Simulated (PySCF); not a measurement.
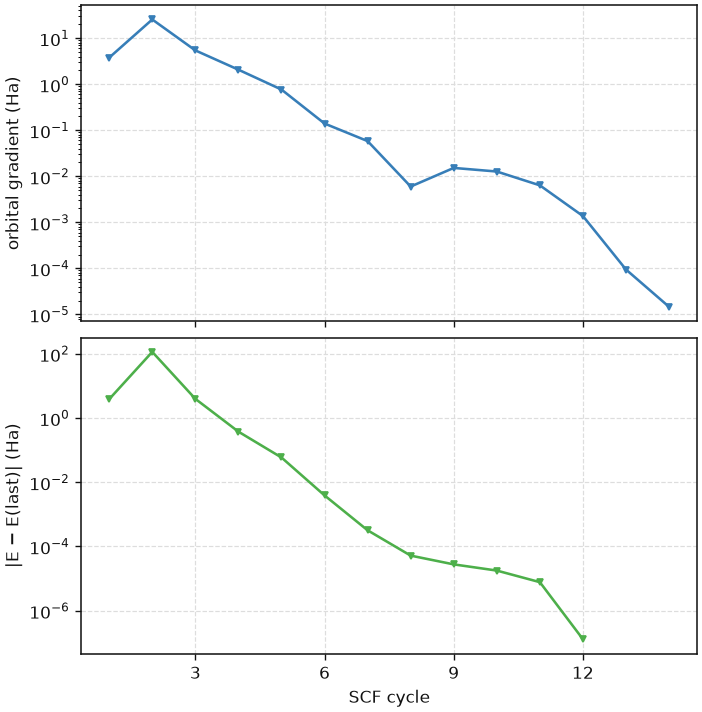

The plot shows the SCF cycles of a calculation: orbital gradient, distance of the total energy from its last value. Energy differences below 3 × 10⁻⁹ Ha aren't drawn.

Program: PySCF.

```
mol = gto.M(atom='''
Yb     0.00000    -0.00000    -0.15131
O      1.83245    -0.03833     0.73595
H      2.54086    -0.05315     1.37757
O     -1.83245     0.03833     0.73595
H     -2.54086     0.05315     1.37757''',
    basis={'Yb': 'def2-SVP', 'O': 'def2-SVP', 'H': 'def2-SVP'},
    ecp={'Yb': 'def2-SVP'},
    charge=0, spin=0)
mf = dft.RKS(mol, xc='PBE0')
mf.grids.atom_grid = (50, 194)  # f atoms: at least (60, 302), unpruned
mf = mf.density_fit()  # Yb def2-universal-JKFIT, O def2-universal-JKFIT, H def2-universal-JKFIT
mf.conv_tol = 1e-08; mf.max_cycle = 55
mf.kernel(dm0)
```

Command:
```bash
OMP_NUM_THREADS=2 python run.py
```

**How did this run end?**

The run converged; it took 14 cycles. The orbital gradient falls unevenly and jumps up by a factor of two or more twice on the way down.

Cost: the PySCF run behind this (5 atoms in its input) took 12 s (wall time) on 2 threads of Intel Xeon at 2.5 GHz (Skylake/Cascade Lake). The host was shared with other jobs, which can slow a run.
